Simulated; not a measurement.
# Bare Al-Cu alloy nanowire along [110] (46 atoms): cost and accuracy of settings

Aim: see how far forces and energy of bare Al-Cu alloy nanowire along [110] (46 atoms) move when the settings change, and what each change costs. A setting counts as converged where the r.m.s. difference of forces stays under 1 % of the r.m.s. force.

Calculated with an electronic-structure code; Kohn-Sham DFT, PBE, PAW (set soft_2), plane waves.

### Step 1. Starting point

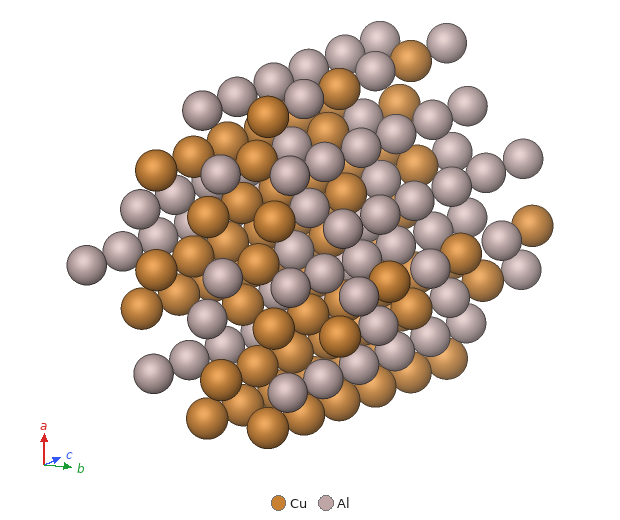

Start, viewed at a slant to the c axis; copper orange, aluminium light grey. 1×1×3 cells are drawn.

The cell holds 46 atoms: 23 Cu and 23 Al. Its edges and angles: a = 21.150 Å, b = 20.455 Å, c = 5.357 Å, α = 90.0°, β = 90.0°, γ = 90.0°. It derives from Al (fcc) and Cu. Hexagon section of size parameter 6.53 Å cut from fcc Al (a = 4.05 Å) along [110], 2 periods, 9 Å of vacuum, 23 atoms Cu at random; minimised with a classical potential (one cell length free). Vacuum lies along a and b. The structure repeats along c.

Limits known from the start: The cell is under 6 Å thick along one periodic direction, so every atom has periodic images of itself close by, which move with it. The host structure and its lattice constant were typed by rule, without a check against the phase diagram.

### Step 2. Plane-wave single point

This run is the reference for what follows, at a cutoff of 420 eV.

Contents of input.yaml:

```yaml
crystal:
  lattice:
    - [21.15, 0.0, 0.0]
    - [0.0, 20.45513, 0.0]
    - [0.0, 0.0, 5.3566]
  atoms:
    - { symbol: Cu, position: [0.24268, 0.43663, 0.28369] }
    - { symbol: Cu, position: [0.24145, 0.43695, 0.78453] }
    - { symbol: Cu, position: [0.23783, 0.55489, 0.28424] }
    - { symbol: Cu, position: [0.23715, 0.55564, 0.78524] }
    - { symbol: Cu, position: [0.41739, 0.3091, 0.28431] }
    - { symbol: Cu, position: [0.41782, 0.31202, 0.78394] }
    - { symbol: Al, position: [0.32391, 0.36703, 0.03194] }
    - { symbol: Al, position: [0.41183, 0.43643, 0.28656] }
    - { symbol: Al, position: [0.32344, 0.36665, 0.53626] }
    - { symbol: Cu, position: [0.41285, 0.43696, 0.7818] }
    - { symbol: Cu, position: [0.32613, 0.49933, 0.03012] }
    - { symbol: Cu, position: [0.40802, 0.56607, 0.28655] }
    - { symbol: Cu, position: [0.32553, 0.49934, 0.53846] }
    - { symbol: Cu, position: [0.40877, 0.56409, 0.78198] }
    - { symbol: Al, position: [0.317, 0.62809, 0.03589] }
    - { symbol: Cu, position: [0.40699, 0.69544, 0.28671] }
    - { symbol: Al, position: [0.31649, 0.62837, 0.53404] }
    - { symbol: Al, position: [0.40248, 0.70095, 0.78492] }
    - { symbol: Al, position: [0.49622, 0.23648, 0.03345] }
    - { symbol: Al, position: [0.58606, 0.30586, 0.28555] }
    - { symbol: Al, position: [0.49604, 0.23688, 0.53503] }
    - { symbol: Al, position: [0.58707, 0.30445, 0.78292] }
    - { symbol: Cu, position: [0.50099, 0.37253, 0.03227] }
    - { symbol: Cu, position: [0.58569, 0.43781, 0.29035] }
    - { symbol: Cu, position: [0.5005, 0.37429, 0.53666] }
    - { symbol: Cu, position: [0.58608, 0.4356, 0.77955] }
    - { symbol: Al, position: [0.49946, 0.50151, 0.03541] }
    - { symbol: Cu, position: [0.59032, 0.56719, 0.28864] }
    - { symbol: Cu, position: [0.49958, 0.50163, 0.53521] }
    - { symbol: Al, position: [0.59004, 0.56687, 0.78219] }
    - { symbol: Al, position: [0.49644, 0.63398, 0.03485] }
    - { symbol: Al, position: [0.59133, 0.70147, 0.28502] }
    - { symbol: Al, position: [0.49646, 0.63042, 0.53375] }
    - { symbol: Al, position: [0.59188, 0.70465, 0.78435] }
    - { symbol: Al, position: [0.49415, 0.76734, 0.03538] }
    - { symbol: Cu, position: [0.49487, 0.75795, 0.5304] }
    - { symbol: Cu, position: [0.67063, 0.37184, 0.03502] }
    - { symbol: Al, position: [0.76607, 0.42708, 0.28454] }
    - { symbol: Cu, position: [0.67062, 0.37541, 0.53262] }
    - { symbol: Al, position: [0.76566, 0.42594, 0.78162] }
    - { symbol: Al, position: [0.67583, 0.4973, 0.03525] }
    - { symbol: Cu, position: [0.7673, 0.55431, 0.29076] }
    - { symbol: Cu, position: [0.67565, 0.49889, 0.53161] }
    - { symbol: Al, position: [0.77431, 0.55545, 0.78607] }
    - { symbol: Al, position: [0.68672, 0.63206, 0.03775] }
    - { symbol: Al, position: [0.68629, 0.63086, 0.53542] }
kpoints:
  mp_grid: { grid: [1, 1, 4] }
hamiltonian:
  xc: pbe
scf:
  occupations: { method: fermi_dirac, width: 0.1 }
output:
  forces: true
  populations: true
  dos:
    method: { smearing: { sigma: 0.15 } }
    de: 0.1
    projected: { site_lists: { Al: [Al], Cu: [Cu] } }
  eigenvalues: true
  write_density: true
  write_potential: true
  volumetric_format: npy
```

Launch:

```
$ dft run input.yaml --threads 4 --pin off --max-ram 8192MiB --backend cpu --events-out ev --progress --plain --runs-dir out
```

Numbers of over 12 decimals in the logs are rounded to 6 here.

The program printed:

```text
Engine: dft, x86_64-unknown-linux-gnu
Pseudopotentials: kind: paw
Pseudopotential: Cu, paw, valence charge 19, recommended cutoff 420 eV (normal), Cu.paw
Pseudopotential: Al, paw, valence charge 3, recommended cutoff 420 eV (normal), Al.paw
[... 5 lines on functional and potentials left out ...]
Crystal: 46 atoms, lattice volume = 2317.404 Å³
Basis set: ecut = 420 eV, 45195 PW (Γ), exchange–correlation on 288×288×72 points (8 copies of the dense FFT grid, shifted against one another)
Bands: 304, of which v1, the nominal top of the filled ones, is band 253 counted from 1 (252 counted from 0)
Symmetry: 1 space group operations
Space group: P1 (ITA 1), of the structure as read, at distance tolerance 1.3e-4 Å
k-points: 3 of 4 (time reversal used)
[... 5 lines on functional and potentials left out ...]
Initial density: superposition of atomic densities (neutral atoms: chi_scale 0, normalization atom), corrected by the library's trained network
Initial wavefunctions: pseudopotential atomic-orbital guess
Functional: x = pbe(κ = 0.804, μ = 0.219515), c = pbe(β = 0.066725)
SCF iter   1: F=—  HF=-164732.789263 eV  |F-HF|=—  |Δ(HF+E_count)|=         —  Δρ=3.09e-3  dr2=1.62e0  ethr=1.77e-3  ⟨swp⟩=9.7  Hψ=4162  notcnv=0  defer=49
preconditioner: auto → LDOS  [metal: Δε(μ)=0.061 eV  Ē_g=6.132 eV  σ=0.100 eV  W_gap=0.15  n_scr=360 (ndim 8)  ℏωp=13.8 eV  f_vac=0.643  D(μ)=17.20/eV (n_scr^D=44)  β→1.0]
SCF iter   2: F=—  HF=-164732.753587 eV  |F-HF|=—  |Δ(HF+E_count)|=   3.57e-2  Δρ=3.33e-3  dr2=3.58e-1  ethr=3.20e-4  ⟨swp⟩=2.0  Hψ=1563  notcnv=0  defer=52
SCF iter   3: F=—  HF=-164732.738976 eV  |F-HF|=—  |Δ(HF+E_count)|=   1.46e-2  Δρ=2.95e-3  dr2=1.23e-1  ethr=7.08e-5  ⟨swp⟩=2.0  Hψ=1429  notcnv=0  defer=52
SCF iter   4: F=—  HF=-164732.714880 eV  |F-HF|=—  |Δ(HF+E_count)|=   2.41e-2  Δρ=3.00e-4  dr2=3.57e-3  ethr=2.43e-5  ⟨swp⟩=2.0  Hψ=1298  notcnv=0  defer=52
SCF iter   5: F=—  HF=-164732.715168 eV  |F-HF|=—  |Δ(HF+E_count)|=   2.88e-4  Δρ=2.78e-4  dr2=1.30e-3  ethr=7.06e-7  ⟨swp⟩=3.0  Hψ=1767  notcnv=0  defer=52
SCF iter   6: F=—  HF=-164732.715183 eV  |F-HF|=—  |Δ(HF+E_count)|=   1.57e-5  Δρ=8.62e-5  dr2=2.18e-4  ethr=2.57e-7  ⟨swp⟩=2.0  Hψ=1624  notcnv=0  defer=52
SCF iter   7: F=—  HF=-164732.715225 eV  |F-HF|=—  |Δ(HF+E_count)|=   4.21e-5  Δρ=4.43e-5  dr2=5.47e-5  ethr=4.32e-8  ⟨swp⟩=2.0  Hψ=1273  notcnv=0  defer=52
SCF iter   8: F=—  HF=-164732.716084 eV  |F-HF|=—  |Δ(HF+E_count)|=   8.59e-4  Δρ=3.05e-5  dr2=1.75e-5  ethr=1.08e-8  ⟨swp⟩=2.0  Hψ=1390  notcnv=0  defer=52
SCF iter   9: F=—  HF=-164732.716084 eV  |F-HF|=—  |Δ(HF+E_count)|=   3.81e-8  Δρ=5.70e-6  dr2=1.10e-6  ethr=3.47e-9  ⟨swp⟩=2.0  Hψ=1282  notcnv=0  defer=52
SCF iter  10: F=—  HF=-164732.716088 eV  |F-HF|=—  |Δ(HF+E_count)|=   3.43e-6  Δρ=5.78e-6  dr2=6.23e-7  ethr=2.18e-10  ⟨swp⟩=3.7  Hψ=2137  notcnv=0  defer=52
SCF iter  11: F=—  HF=-164732.716088 eV  |F-HF|=—  |Δ(HF+E_count)|=   8.84e-7  Δρ=2.77e-6  dr2=1.78e-7  ethr=1.23e-10  ⟨swp⟩=2.0  Hψ=1291  notcnv=0  defer=52
SCF iter  12: F=-164732.716089 eV  HF=-164732.716089 eV  |F-HF|=1.09e-7  |Δ(HF+E_count)|=   1.29e-7  Δρ=7.00e-7  dr2=1.55e-8  ethr=1.98e-11  ⟨swp⟩=29.0  Hψ=7474  notcnv=0
SCF 1 converged in 12 iterations: F = -164732.716089 eV  dr2 = 1.55e-8
  greatest PAW one-centre occupation: 1.000 electrons in one spin orbital (limit 2), on the Cu atom at site 3 (counted from 0), in its partial waves of l = 0
WARN: The output density's exchange-correlation potential varies sharply where the density is thin. Do not read a vacuum level from v_tot or v_xc, or from such a field of the output density. On a cell that repeats whose density bears no net charge and no dipole along the vacuum's axis use v_es (v_loc + v_h of the components); [...]
SCF converged after 12 iterations
Free energy (F): -164732.716089 eV
Harris-Foulkes:  -164732.716089 eV  (|F-HF|=1.09e-7)
Internal energy: -164732.146493 eV  (E = F + TS)
E sigma→0 (E₀):  -164732.431291 eV
Entropy (-TS):   -0.569596 eV (-12.383 meV/atom)
Fermi energy:    0.169428 eV
--- Per-component energies (eV) ---
  E_band       = -15849.180583
  E_kinetic    = 7387.333768
  E_local      = -634058.498545  (includes V_loc(G=0)·N_el)
  E_nonlocal   = 9212.141891
  E_hartree    = 307697.540349
  E_xc         = -2944.882197
  E_vxc        = -3284.424566  (∫ρ·V_xc dr)
  E_paw        = -49007.420438  (= ΣΔE_a)
  E_vpaw       = -10500.836620  (= ΣTr[D̂ρ^β])
  E_aug_tail   = 0.006248  (compensation charges beyond the density's cutoff)
  E_ewald      = 196981.632432
  E_smearing   = -0.569596  (= −TS)
  E_closure    = -0.000000  (closes the sum)
  Σ components = -164732.716089   (vs F -164732.716089, Δ=0.00e0)
--- Forces (eV/Å), atoms counted from 1 ---
  atom   1  Cu     0.47320346    -0.33003522    -0.01406866
  atom   2  Cu     0.51925857    -0.34350299     0.01351375
  atom   3  Cu     0.50305484     0.38910462     0.00545488
  atom   4  Cu     0.52834329     0.35728602    -0.00502119
  atom   5  Cu    -0.24915082     0.06880504    -0.00033973
  atom   6  Cu    -0.29302569    -0.23867343     0.00218018
  atom   7  Al    -0.22877898    -0.19717538    -0.09177829
  atom   8  Al     0.21208638     0.30593534     0.28556114
  atom   9  Al    -0.21546462    -0.16963807     0.07372270
  atom  10  Cu    -0.03994778     0.13815862     0.08811075
  atom  11  Cu    -0.06484206    -0.10685828     0.12779867
  atom  12  Cu     0.23545006    -0.11903793    -0.05395562
  atom  13  Cu    -0.00426123    -0.09268730    -0.12430862
  atom  14  Cu     0.26848541     0.25338438     0.05000811
[...]
atom  45  Al     0.06318288     0.00740400     0.26222048
  atom  46  Al     0.16155115    -0.15069840    -0.29880109
  max |Σ_I F_I| component: 2.02e-5 eV/Å
--- Band table (eV) ---
  k-point 0: bands = ["-113.0918", "-112.9126", "-112.8668", "-112.8562", [... 288 levels ...], "3.9287", "3.9352", "4.0506", "4.1774", "4.2699", "4.3278", "4.4220", "4.4961", "4.5388", "4.6642", "4.6761", "4.7754"]
  k-point 1: bands = ["-113.0918", "-112.9126", "-112.8668", "-112.8562", [... 288 levels ...], "4.3632", "4.3888", "4.4779", "4.5075", "4.6100", "4.6519", "4.7195", "4.7563", "4.7931", "4.9217", "5.0159", "5.0756"]
  k-point 2: bands = ["-113.0918", "-112.9126", "-112.8668", "-112.8562", [... 288 levels ...], "4.2867", "4.3897", "4.4710", "4.5638", "4.5735", "4.7040", "4.9042", "4.9333", "5.0162", "5.0367", "5.1815", "5.2884"]
--- Löwdin populations: 46 sites ---
  site symbol       q [e]
     0     Cu     18.6674
     1     Cu     18.6615
     2     Cu     18.6679
[...]
45     Al      3.1326
  spilling = 0.007933 (of n_electrons = 506.000000)
```

Wall time 95 s (4 threads of AMD EPYC 9R14 (Zen 4), shared host); peak memory 5.5 GiB.

Reading the cycles: dr2 is the Hartree energy of the density residual (eV), the measure of convergence; HF is the Harris–Foulkes estimate of the energy, which meets the free energy F at convergence.

The program notes that it cut back its work space to fit the memory limit and the exchange-correlation potential is rough where the density is thin.

The run gave:

* free energy: -164732.7161 eV
* free energy per atom: -3581.1460 eV/atom
* SCF cycles: 12
* r.m.s. force component: 0.2257 eV/Å
* longest force: 0.6378 eV/Å
* Fermi energy: 0.1694 eV
* levels partly filled by over 2 per cent: 19
* spilling of the projection: 0.007933

The r.m.s. force component of 0.23 eV/Å sets the scale for the differences below.

### Step 3. Dispersion D4

Semilocal functionals miss long-range dispersion, so a term for it is added. Such a term doesn't depend on the density, so the levels stay.

This step: Kohn-Sham DFT, PBE+D4, PAW (set soft_2), plane waves.

input.yaml, the sections that differ from step 2:

```yaml
hamiltonian:
  xc: pbe
  dispersion: d4
output:
  forces: true
  populations: intrinsic
  dos:
    method: { smearing: { sigma: 0.08 } }
    de: 0.1
    projected: { site_lists: { Al: [Al], Cu: [Cu] } }
  eigenvalues: true
# crystal, kpoints, scf: as in step 2
```

The program printed:

```text
[...]
Crystal: 46 atoms, lattice volume = 2317.404 Å³
Basis set: ecut = 420 eV, 45195 PW (Γ), exchange–correlation on 288×288×72 points (8 copies of the dense FFT grid, shifted against one another)
Bands: 304, of which v1, the nominal top of the filled ones, is band 253 counted from 1 (252 counted from 0)
Symmetry: 1 space group operations
[...]
k-points: 3 of 4 (time reversal used)
[...]
SCF iter   1: F=—  HF=-164746.961329 eV  |F-HF|=—  |Δ(HF+E_count)|=         —  Δρ=3.09e-3  dr2=1.62e0  ethr=1.77e-3  ⟨swp⟩=9.7  Hψ=4162  notcnv=0  defer=49
[...]
SCF iter  11: F=—  HF=-164746.888155 eV  |F-HF|=—  |Δ(HF+E_count)|=   8.84e-7  Δρ=2.77e-6  dr2=1.78e-7  ethr=1.23e-10  ⟨swp⟩=2.0  Hψ=1291  notcnv=0  defer=52
SCF iter  12: F=-164746.888155 eV  HF=-164746.888155 eV  |F-HF|=1.09e-7  |Δ(HF+E_count)|=   1.29e-7  Δρ=7.00e-7  dr2=1.55e-8  ethr=1.98e-11  ⟨swp⟩=23.0  Hψ=4119  notcnv=0
SCF 1 converged in 12 iterations: F = -164746.888155 eV  dr2 = 1.55e-8
[...]
SCF converged after 12 iterations
Free energy (F): -164746.888155 eV
[...]
Internal energy: -164746.318559 eV  (E = F + TS)
E sigma→0 (E₀):  -164746.603357 eV
Entropy (-TS):   -0.569596 eV (-12.383 meV/atom)
Fermi energy:    0.169428 eV
[...]
Σ components = -164746.888155   (vs F -164746.888155, Δ=0.00e0)
--- Forces (eV/Å), atoms counted from 1 ---
  atom   1  Cu     0.59886862    -0.28369474    -0.01390628
  atom   2  Cu     0.64367938    -0.29787125     0.01337957
  atom   3  Cu     0.62816759     0.35032152     0.00562012
  atom   4  Cu     0.65322104     0.31780254    -0.00519170
[...]
atom  46  Al     0.07678510    -0.23130171    -0.29560864
  max |Σ_I F_I| component: 2.10e-5 eV/Å
--- Band table (eV) ---
[...]
--- intrinsic populations: 46 sites ---
  site symbol       q [e]
     0     Cu     18.7490
     1     Cu     18.7409
     2     Cu     18.7507
[...]
45     Al      3.2239
  spilling = 0.000000 (of n_electrons = 506.000000)
```

Wall time 86 s (4 threads); peak memory 5.5 GiB; 5.5 min of CPU time.

Forces differ from the reference by 63 meV/Å r.m.s., 28 % of their size.

### Step 4. Functional r2SCAN (500 eV)

The meta-GGA r2SCAN uses the kinetic energy density as well as the density and its gradient. Besides, the cutoff goes from 420 to 500 eV.

This step: Kohn-Sham DFT, r2SCAN, PAW (set soft_2), plane waves.

input.yaml, the sections that differ from step 3:

```yaml
hamiltonian:
  xc: r2scan
output:
  forces: true
  populations: true
  dos:
    method: { smearing: { sigma: 0.1 } }
    de: 0.1
    projected: { site_lists: { Al: [Al], Cu: [Cu] } }
  eigenvalues: true
# crystal, kpoints, scf: as in step 3
```

The program printed:

```text
[...]
Crystal: 46 atoms, lattice volume = 2317.404 Å³
Basis set: ecut = 500 eV, 58837 PW (Γ), exchange–correlation on 640×600×160 points (64 copies of the dense FFT grid, shifted against one another)
Bands: 304, of which v1, the nominal top of the filled ones, is band 253 counted from 1 (252 counted from 0)
Symmetry: 1 space group operations
[...]
k-points: 3 of 4 (time reversal used)
[...]
SCF iter   1: F=—  HF=-164937.701886 eV  |F-HF|=—  |Δ(HF+E_count)|=         —  Δρ=1.82e-2  dr2=9.45e0  dr2_τ=1.12e-1  ethr=1.77e-3  ⟨swp⟩=10.3  Hψ=4122  notcnv=0  defer=56
[...]
SCF iter  12: F=—  HF=-164936.995927 eV  |F-HF|=—  |Δ(HF+E_count)|=   6.46e-7  Δρ=3.48e-6  dr2=2.29e-7  dr2_τ=1.25e-9  ethr=1.78e-10  ⟨swp⟩=3.0  Hψ=1367  notcnv=0  defer=63
SCF iter  13: F=-164936.995927 eV  HF=-164936.995927 eV  |F-HF|=2.19e-8  |Δ(HF+E_count)|=   4.92e-8  Δρ=1.50e-6  dr2=5.31e-8  dr2_τ=3.66e-10  ethr=1.98e-11  ⟨swp⟩=22.3  Hψ=4463  notcnv=0
SCF 1 converged in 13 iterations: F = -164936.995927 eV  dr2 = 5.31e-8
[...]
SCF converged after 13 iterations
Free energy (F): -164936.995927 eV
[...]
Internal energy: -164936.478750 eV  (E = F + TS)
E sigma→0 (E₀):  -164936.737338 eV
Entropy (-TS):   -0.517177 eV (-11.243 meV/atom)
Fermi energy:    0.099542 eV
[...]
Σ components = -164936.995927   (vs F -164936.995927, Δ=0.00e0)
--- Forces (eV/Å), atoms counted from 1 ---
  atom   1  Cu     0.72385741    -0.14460178    -0.01528341
  atom   2  Cu     0.77286710    -0.16115937     0.01482765
  atom   3  Cu     0.77139287     0.22880824     0.00192792
  atom   4  Cu     0.80191448     0.19234309    -0.00231923
[...]
atom  46  Al     0.08504477    -0.28124392    -0.32779944
  max |Σ_I F_I| component: 1.74e-5 eV/Å
--- Band table (eV) ---
[...]
--- Löwdin populations: 46 sites ---
  site symbol       q [e]
     0     Cu     18.6585
     1     Cu     18.6517
     2     Cu     18.6583
[...]
45     Al      3.1285
  spilling = 0.008324 (of n_electrons = 506.000000)
```

The job ended after 2.9 min (4 threads; peak memory 6.4 GiB).

Forces differ from the reference by 96 meV/Å r.m.s., 43 % of their size. It took 2.9 min and 13 cycles; the reference's time can't be set against it, since the two runs asked for unlike analyses.

### Step 5. Cutoff 350 eV

The basis is cut, and this run measures the price in accuracy. It goes from 420 to 350 eV.

This step: Kohn-Sham DFT, PBE, PAW (set soft_2), plane waves.

input.yaml, the sections that differ from step 4:

```yaml
hamiltonian:
  xc: pbe
output:
  forces: true
  populations: true
  dos:
    method: { smearing: { sigma: 0.08 } }
    de: 0.1
    projected: { site_lists: { Al: [Al], Cu: [Cu] } }
  eigenvalues: true
basis:
  ecutwfc: "350 eV"
# crystal, kpoints, scf: as in step 4
```

The program printed:

```text
Warning: basis.ecutwfc = 350 eV is below the records' recommended 420 eV, and the density's cutoff is lower with it unless basis.ecutrho_ratio is high enough to keep the records' density cutoff: compare with a run at a higher cutoff
[...]
Crystal: 46 atoms, lattice volume = 2317.404 Å³
Basis set: ecut = 350 eV, 34479 PW (Γ), exchange–correlation on 270×250×72 points (8 copies of the dense FFT grid, shifted against one another)
Bands: 304, of which v1, the nominal top of the filled ones, is band 253 counted from 1 (252 counted from 0)
Symmetry: 1 space group operations
[...]
k-points: 3 of 4 (time reversal used)
[...]
SCF iter   1: F=—  HF=-164732.358065 eV  |F-HF|=—  |Δ(HF+E_count)|=         —  Δρ=3.18e-3  dr2=1.62e0  ethr=1.77e-3  ⟨swp⟩=9.7  Hψ=4120  notcnv=0  defer=49
[...]
SCF iter  11: F=—  HF=-164732.279354 eV  |F-HF|=—  |Δ(HF+E_count)|=   7.46e-7  Δρ=2.59e-6  dr2=1.44e-7  ethr=1.28e-10  ⟨swp⟩=2.0  Hψ=1619  notcnv=0  defer=52
SCF iter  12: F=-164732.279355 eV  HF=-164732.279355 eV  |F-HF|=3.89e-8  |Δ(HF+E_count)|=   4.87e-7  Δρ=1.26e-6  dr2=4.39e-8  ethr=1.98e-11  ⟨swp⟩=23.0  Hψ=4076  notcnv=0
SCF 1 converged in 12 iterations: F = -164732.279355 eV  dr2 = 4.39e-8
[...]
SCF converged after 12 iterations
Free energy (F): -164732.279355 eV
[...]
Internal energy: -164731.709980 eV  (E = F + TS)
E sigma→0 (E₀):  -164731.994667 eV
Entropy (-TS):   -0.569375 eV (-12.378 meV/atom)
Fermi energy:    0.169478 eV
[...]
Σ components = -164732.279355   (vs F -164732.279355, Δ=0.00e0)
--- Forces (eV/Å), atoms counted from 1 ---
  atom   1  Cu     0.46794301    -0.33721294    -0.01418157
  atom   2  Cu     0.51308679    -0.35091776     0.01358773
  atom   3  Cu     0.49676804     0.39552924     0.00539318
  atom   4  Cu     0.52124379     0.36414646    -0.00495187
[...]
atom  46  Al     0.15989149    -0.14804734    -0.29743430
  max |Σ_I F_I| component: 4.49e-5 eV/Å
--- Band table (eV) ---
[...]
--- Löwdin populations: 46 sites ---
  site symbol       q [e]
     0     Cu     18.6676
     1     Cu     18.6617
     2     Cu     18.6682
[...]
45     Al      3.1325
  spilling = 0.007924 (of n_electrons = 506.000000)
```

Wall time 62 s (4 threads); peak memory 5.1 GiB; 4 min of CPU time.

The program notes that the cutoff lies under the one recommended for these potentials.

Forces differ from the reference by 2.6 meV/Å r.m.s., 1.1 % of their size, over a tolerance of 1 %; the energy by +9.5 meV/atom.

(Continued in part 2 of 2.)

[Logs are printed without paths, hosts, clocks, repeated set-up lines and the standing remarks that a program may print on its own settings, such as how far it seeks lower states.]

[Hosts, paths, dates, database ids (printed as entryN), source tags and the programs' standing remarks are cut or masked in the printed files.]
